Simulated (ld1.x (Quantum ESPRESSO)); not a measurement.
# Pseudopotential generation for Eu: PAW, LDA (PW92)

Aim: build the potential from the settings below, then test how well it stands in for the atom: other configurations, scattering, ghost states and the plane-wave cutoff that it needs.

The numbers are computed with ld1.x (Quantum ESPRESSO) 7.5 (LDA (PW92), scalar-relativistic, spin-unpolarised reference atom).

### 1 Starting point

Typed settings, in words:

```
element                 : europium (Eu, Z = 63)
type                    : PAW
frozen core             : [Kr] 4d10
valence charge          : 17
reference configuration : 4f7 5s2 5p6 5d0 6s1.75 6p0.25
partial waves           : 5s (bound): rcut 1.90, rcutus 2.45 bohr; 6s (bound): rcut 1.90, rcutus 2.45 bohr; 5p (bound): rcut 2.40, rcutus 2.60 bohr; 6p (bound): rcut 2.40, rcutus 2.60 bohr; 5d (bound, empty): rcut 3.25, rcutus 4.00 bohr; 5d channel at 2.5 Ry: rcut 3.25, rcutus 4.00 bohr; 4f (bound): rcut 1.00, rcutus 1.10 bohr; 4f channel at 0.35 Ry: rcut 1.00, rcutus 1.10 bohr
local potential         : all-electron potential smoothed inside 0.90 bohr (lloc = -1)
core correction         : a·sin(br)/r model core inside 0.70 bohr
augmentation charge     : PSQ, inside the norm-conserving radii
```

The nodes and maxima of the atom's own shells, from an earlier all-electron run, set the scale for the radii.

All-electron outer shells of the reference configuration (LDA (PW92), scalar-relativistic, ld1.x):

```csv
shell,level (eV),outermost node (bohr),outermost maximum (bohr)
4p,-258.10,0.30,0.55
4d,-135.04,0.27,0.57
5s,-45.15,0.67,1.23
5p,-24.23,0.72,1.41
6s,-3.97,1.66,3.51
4f,-3.26,–,0.59
5d,-1.98,0.82,2.16
6p,-1.41,2.02,4.86
```

### 2 Generation

The input, Eu.in:

```
 &input
   title='Eu', zed=63., rel=1, dft='PW', iswitch=3,
   config='[Xe] 4f7 5d0 6s1.75 6p0.25',
   nld=4, rlderiv=4.35, eminld=-5.0, emaxld=5.0, deld=0.02
 /
 &inputp
   pseudotype=3, lpaw=.true., tm=.true., lloc=-1, rcloc=0.90,
   nlcc=.true., rcore=0.70,
   which_augfun='PSQ', rmatch_augfun_nc=.true.,
   file_pseudopw='Eu.UPF', file_wfcaegen='ae.wfc', file_wfcncgen='nc.wfc', file_beta='beta', file_chi='chi', file_wfcusgen='us.wfc'
 /
8
5S  1  0   2.00   0.00  1.90  2.45  0.0
6S  2  0   1.75   0.00  1.90  2.45  0.0
5P  2  1   6.00   0.00  2.40  2.60  0.0
6P  3  1   0.25   0.00  2.40  2.60  0.0
5D  3  2   0.00   0.00  3.25  4.00  0.0
5D  3  2   0.00   2.50  3.25  4.00  0.0
4F  4  3   7.00   0.00  1.00  1.10  0.0
4F  4  3   0.00   0.35  1.00  1.10  0.0
 &test
   configts(1)='4f7 5s2 5p6 5d0 6s1.75 6p0.25'
 /
```

Run with:

```bash
$ ld1.x < Eu.in > Eu.out
```

What the program wrote to Eu.out (without the banner and most projector matrices):

```text
     Program LD1 v.7.5
     --------------------------- All-electron run ----------------------------

     Eu
     scalar relativistic calculation

     atomic number is 63.00
     dft =PW   lsd =0 sic =0 latt =0  beta=0.20 tr2=1.0E-14
     Exchange-correlation= PW
                           (   1   4   0   0   0   0   0)
     mesh =1261 r(mesh) = 100.16965 a.u. xmin = -7.00 dx = 0.01250
     1 Ry =  13.60569312 eV, c = 137.03599908

     n l     nl                  e(Ry)          e(Ha)          e(eV)
     1 0     1S 1( 2.00)     -3551.8556     -1775.9278    -48325.4567
     2 0     2S 1( 2.00)      -583.3598      -291.6799     -7937.0144
     2 1     2P 1( 6.00)      -519.9798      -259.9899     -7074.6853
     3 0     3S 1( 2.00)      -128.3502       -64.1751     -1746.2937
     3 1     3P 1( 6.00)      -108.6264       -54.3132     -1477.9375
     4 0     4S 1( 2.00)       -25.4621       -12.7310      -346.4288
     4 1     4P 1( 6.00)       -18.9699        -9.4850      -258.0993
     3 2     3D 1(10.00)       -82.1995       -41.0998     -1118.3814
     5 0     5S 1( 2.00)        -3.3185        -1.6593       -45.1509
     5 1     5P 1( 6.00)        -1.7807        -0.8903       -24.2276
     4 2     4D 1(10.00)        -9.9252        -4.9626      -135.0388
     4 3     4F 1( 7.00)        -0.2398        -0.1199        -3.2631
     5 2     5D 1( 0.00)        -0.1454        -0.0727        -1.9783
     6 0     6S 1( 1.75)        -0.2918        -0.1459        -3.9706
     6 1     6P 1( 0.25)        -0.1040        -0.0520        -1.4156

     final scf error:  5.1E-15 reached in  32 iterations

     Etot =  -21673.314530 Ry,  -10836.657265 Ha, -294880.466448 eV

     Ekin =   23215.495257 Ry,   11607.747628 Ha,  315862.904160 eV
     Encl =  -52842.020269 Ry,  -26421.010135 Ha, -718952.311782 eV
     Eh   =    8422.378267 Ry,    4211.189133 Ha,  114592.294062 eV
     Exc  =    -469.167784 Ry,    -234.583892 Ha,   -6383.352887 eV

     normalization and overlap integrals

     s(1S/1S) =  1.000000  <r> =   0.0223  <r2> =    0.0007  r(max) =   0.0142
     s(2S/2S) =  1.000000  <r> =   0.0952  <r2> =    0.0107  r(max) =   0.0806
     s(2P/2P) =  1.000000  <r> =   0.0839  <r2> =    0.0086  r(max) =   0.0652
     s(3S/3S) =  1.000000  <r> =   0.2498  <r2> =    0.0713  r(max) =   0.2304
     s(3P/3P) =  1.000000  <r> =   0.2482  <r2> =    0.0714  r(max) =   0.2247
     s(4S/4S) =  1.000000  <r> =   0.5663  <r2> =    0.3621  r(max) =   0.5256
     s(4P/4P) =  1.000000  <r> =   0.5997  <r2> =    0.4093  r(max) =   0.5526
     s(3D/3D) =  1.000000  <r> =   0.2260  <r2> =    0.0601  r(max) =   0.1839
     s(5S/5S) =  1.000000  <r> =   1.3796  <r2> =    2.1444  r(max) =   1.2298
     s(5P/5P) =  1.000000  <r> =   1.6312  <r2> =    3.0334  r(max) =   1.4111
     s(4D/4D) =  1.000000  <r> =   0.6545  <r2> =    0.4975  r(max) =   0.5737
     s(4F/4F) =  1.000000  <r> =   0.9752  <r2> =    1.3366  r(max) =   0.5882
     s(5D/5D) =  1.000000  <r> =   3.2500  <r2> =   13.2840  r(max) =   2.1584
     s(6S/6S) =  1.000000  <r> =   4.1830  <r2> =   19.9148  r(max) =   3.5144
     s(6P/6P) =  1.000000  <r> =   5.9034  <r2> =   40.0868  r(max) =   4.8640

     ------------------------ End of All-electron run ------------------------

     --------------------- Generating PAW atomic setup --------------------

      Generating local potential from pseudized AE potential:
      Matching radius rcloc =   0.9000

      Local pseudo, rcloc= 0.911 Estimated cut-off energy=    29.79 Ry

      Computing core charge for nlcc:

       r > 0.70 : true rho core
       r < 0.70 : rho core = a sin(br)/r    a=  67.15  b=   3.56

      Integrated core pseudo-charge :  19.78
      Wfc-us  5S rcutus= 2.477  Estimated cut-off energy=     9.23 Ry
      Wfc-us  6S rcutus= 2.477  Estimated cut-off energy=    18.82 Ry
      Wfc-us  5P rcutus= 2.604  Estimated cut-off energy=    12.59 Ry
      Wfc-us  6P rcutus= 2.604  Estimated cut-off energy=    23.32 Ry
      Wfc-us  5D rcutus= 3.982  Estimated cut-off energy=     7.28 Ry
      Wfc-us  5D rcutus= 3.982  Estimated cut-off energy=     9.91 Ry
      Wfc-us  4F rcutus= 1.113  Estimated cut-off energy=   126.73 Ry
      Wfc-us  4F rcutus= 1.113  Estimated cut-off energy=   130.54 Ry

     Required augmentation: PSQ   radius:    4.000000

     Q pseudized with Bessel functions
     Expected ecutrho=     677.8798 due to l1=  3   l2=  3

     Estimated PAW energy = -627.168592 Ryd

     The PAW screened D coefficients
    13.17251    10.69665     0.00000     0.00000     0.00000     0.00000
     0.00000     0.00000
    10.69665     7.92786     0.00000     0.00000     0.00000     0.00000
     0.00000     0.00000
     0.00000     0.00000     1.73392     1.66463     0.00000     0.00000
     0.00000     0.00000
     0.00000     0.00000     1.66463     1.02853     0.00000     0.00000
     0.00000     0.00000
     0.00000     0.00000     0.00000     0.00000    -0.06684     0.05023
     0.00000     0.00000
     0.00000     0.00000     0.00000     0.00000     0.05023     0.36536
     0.00000     0.00000
     0.00000     0.00000     0.00000     0.00000     0.00000     0.00000
    -2.01075    -1.16544
     0.00000     0.00000     0.00000     0.00000     0.00000     0.00000
    -1.16544    -0.67046

     The PAW descreened D coefficients (US)
     3.91430     1.42653     0.00000     0.00000     0.00000     0.00000
     0.00000     0.00000
     1.42653    -0.36921     0.00000     0.00000     0.00000     0.00000
     0.00000     0.00000
     0.00000     0.00000     4.88256     0.47015     0.00000     0.00000
     0.00000     0.00000
     0.00000     0.00000     0.47015    -1.34737     0.00000     0.00000
     0.00000     0.00000
     0.00000     0.00000     0.00000     0.00000     1.39396     2.44688
     0.00000     0.00000
     0.00000     0.00000     0.00000     0.00000     2.44688     3.22571
     0.00000     0.00000
     0.00000     0.00000     0.00000     0.00000     0.00000     0.00000
    19.39310    12.02622
     0.00000     0.00000     0.00000     0.00000     0.00000     0.00000
    12.02622     8.81921

     ------------------- End of pseudopotential generation -------------------

     [... the all-electron block is printed once more ...]


     Computing logarithmic derivative in   4.37381
     Computing logarithmic derivative in   4.37381
     Computing the partial wave expansion
     R is outside the sphere for l=    0 j= 0.00
     R is outside the sphere for l=    0 j= 0.00
     R is outside the sphere for l=    1 j= 0.00
     R is outside the sphere for l=    1 j= 0.00
     R is outside the sphere for l=    2 j= 0.00
     R is outside the sphere for l=    2 j= 0.00
     R is outside the sphere for l=    3 j= 0.00
     R is outside the sphere for l=    3 j= 0.00

     ---------------------- Testing the pseudopotential ----------------------

     Eu
     scalar relativistic calculation

     atomic number is 63.00   valence charge is 17.00
     dft = SLA  PW   NOGX NOGC   lsd =0 sic =0 latt =0  beta=0.20 tr2=1.0E-14
     mesh =1261 r(mesh) = 100.16965 xmin = -7.00 dx = 0.01250

     n l     nl             e AE (Ry)        e PS (Ry)    De AE-PS (Ry)
     4 3     4F   1( 7.00)       -0.23983       -0.23987        0.00004
     1 0     5S   1( 2.00)       -3.31853       -3.31859        0.00006
     2 1     5P   1( 6.00)       -1.78070       -1.78075        0.00005
     3 2     5D   1( 0.00)       -0.14540       -0.14543        0.00003
     2 0     6S   1( 1.75)       -0.29183       -0.29185        0.00002
     3 1     6P   1( 0.25)       -0.10404       -0.10406        0.00001

     eps = 5.3E-15  iter =  6

     Etot =  -21673.314530 Ry,  -10836.657265 Ha, -294880.466448 eV
     Etotps =  -627.168479 Ry,    -313.584240 Ha,   -8533.061867 eV

     Ekin =     371.504209 Ry,     185.752105 Ha,    5054.572267 eV
     Encl =    -706.596389 Ry,    -353.298195 Ha,   -9613.733634 eV
     Ehrt =     177.091421 Ry,      88.545711 Ha,    2409.451531 eV
     Ecxc =    -469.167721 Ry,    -234.583860 Ha,   -6383.352030 eV
     (Ecc =     -58.089274 Ry,     -29.044637 Ha,    -790.344834 eV)

     ---------------------- End of pseudopotential test ----------------------
```

Wall time 4.9 s (1 thread of Neoverse-V2, shared host). This counts the later configuration tests of the new file too.

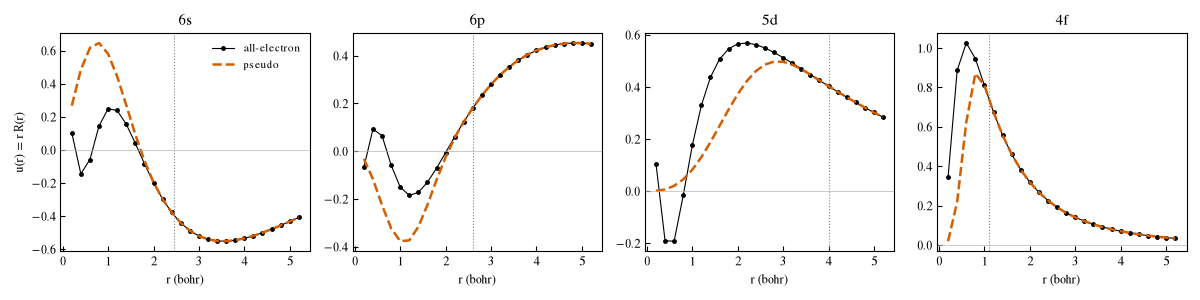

All-electron and pseudo partial waves (6s, 6p, 5d, 4f), with the matching radii dotted. The curves join 26 sampled radii, too few to resolve the innermost nodes.

(Continued in part 2 of 2.)
